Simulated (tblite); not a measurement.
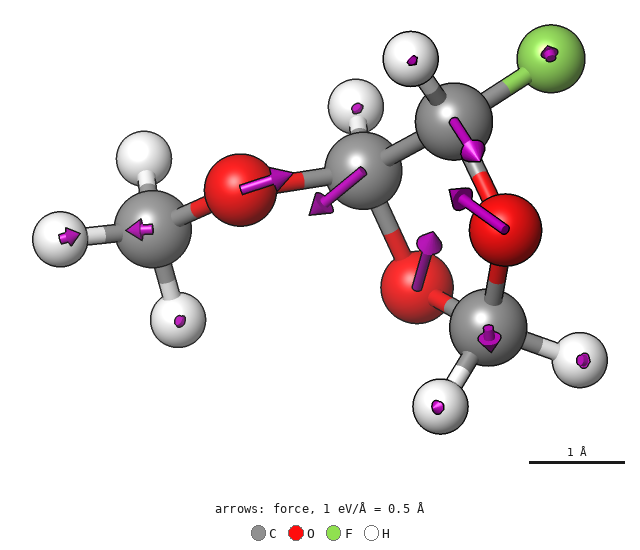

Starting geometry of C$_{4}$H$_{7}$FO$_{3}$ with the computed forces as purple arrows. The picture is a ball-and-stick view, seen at a tilt.

Method: tblite, GFN2-xTB geometry optimisation, gas phase. 

Is this structure relaxed? If not, where do the atoms go?

It isn't relaxed: the largest force vector, on an O atom, is 2.02 eV/Å. The final displacements follow the starting forces only in part (cosine between the two patterns 0.40). The atom that moves furthest after the best rigid fit is an H atom (0.12 Å). By element the largest moves are H 0.12 Å, F 0.11 Å, O 0.08 Å, C 0.04 Å. Some distances before and after: C–O 1.421 → 1.367 Å, C–O 1.431 → 1.388 Å, C–C 1.509 → 1.536 Å, C–F 1.363 → 1.381 Å. Bond angles that change, for instance: C–O–C 103.3° → 108.1°, O–C–O 112.5° → 108.1°, C–O–C 104.6° → 108.7°. After 28 geometry steps the energy has fallen by 5.01 kcal/mol.

The GFN2-xTB geometry optimisation behind this (15 atoms in its input) needed 0.24 s on one thread of Arm Neoverse N1, with a peak memory of 0.18 GiB. The host was shared with other jobs.
